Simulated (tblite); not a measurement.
# Relaxed scan, with input and output: C₅H₆N₂OS

- system: C₅H₆N₂OS
- method: GFN2-xTB relaxed scan under a harmonic restraint, gas phase (tblite 0.8.0)

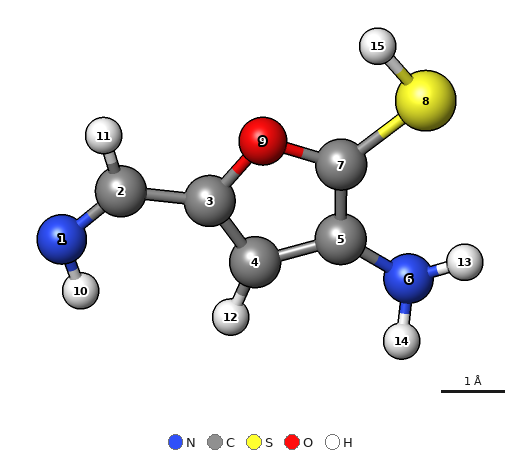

The input geometry (ball-and-stick view, seen at a tilt; atoms are numbered from 1 in the order of the input). Bond lengths as drawn: C–C 1.38 to 1.44 Å, C–H 1.07 to 1.09 Å, C–N 1.26 to 1.38 Å, C–O 1.35 to 1.36 Å, C–S 1.75 Å, H–N 1.01 to 1.02 Å and H–S 1.33 Å.

Input:
```
{"job": {"xc": "GFN2-xTB", "basis": "xTB", "coordinate": [["t", [3, 4, 5, 12], 0.25], ["t", [3, 4, 5, 13], 0.25], ["t", [6, 4, 5, 12], 0.25], ["t", [6, 4, 5, 13], 0.25]], "kind": "drive"}, "charge": 0, "multiplicity": 1}
N      3.170717    -0.038032    -1.159503
C      2.227056     0.723837    -0.802988
C      0.924231     0.355432    -0.310588
C      0.331292    -0.871325    -0.094839
C     -0.970607    -0.625913     0.394293
N     -1.897798    -1.550518     0.828885
C     -1.079943     0.750050     0.439571
S     -2.425089     1.753193     0.942925
O      0.051770     1.345759     0.021767
H      2.963347    -1.032482    -1.078028
H      2.406366     1.793258    -0.870971
H      0.769867    -1.834418    -0.261649
H     -2.841994    -1.199208     0.885409
H     -1.832074    -2.453244     0.384845
H     -1.801555     2.891600     0.658959
```

The first line tells a small driver script what to run in tblite; the rest is the geometry in Å.

Hardware: 1 CPU thread, shared host.

Run as:
```bash
OMP_NUM_THREADS=1 python <driver script> task.json out
```

Log:
```
point  coordinate     E/eV
  0     10.900     -731.35159
  1     25.700     -731.30695
  2     40.600     -731.24399
  3     55.600     -731.17667
  4     70.800     -731.12145
  5     86.100     -731.09766
  6    101.400     -731.10549
  7    116.600     -731.14660
  8    131.700     -731.20912
  9    146.700     -731.27662
 10    161.500     -731.33054
 11    176.300     -731.36288
```

Key numbers:

- outcome: converged
- wall time: 1.9 s
- peak memory: 0.19 GiB

Hardware: one thread of Arm Neoverse V1. The machine was shared with other jobs.
